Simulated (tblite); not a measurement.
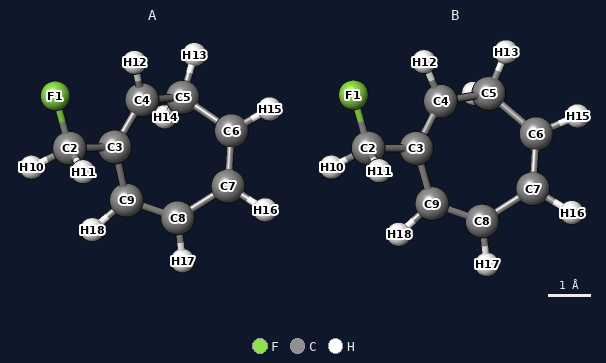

Two geometries of C8H9F, drawn at one scale. One is the start of a relaxation, the other its converged end. The picture is a ball-and-stick view, seen from a free direction.

Method: GFN2-xTB geometry optimisation, gas phase in tblite 0.8.0. 

> Which one is relaxed?

Structure A is the relaxed one. Over 62 geometry steps the energy falls by 23.0 kJ/mol. The largest moves after the best rigid fit, 0.59 Å, are those of H13 and H14. Largest moves by element: H 0.59 Å, C 0.23 Å, F 0.14 Å. Near-neighbour distances that change, for instance: C4–H12 1.098 → 1.080 Å, C2–H10 1.083 → 1.097 Å, C3–C9 1.457 → 1.444 Å, C2–C3 1.496 → 1.507 Å. Among the angles between lasting bonds that change: C4–C5–C6 116.3° → 104.2°, C3–C4–C5 129.8° → 121.4°, C5–C6–C7 127.2° → 121.1°. Groups turn about C4–C5 by about 35°, C5–C6 by about 35°.

The GFN2-xTB geometry optimisation behind this (18 atoms in its input) took 0.67 s of wall time on one thread of Arm Neoverse N1, with a peak memory of 0.18 GiB. The host was shared, so the time is rough.
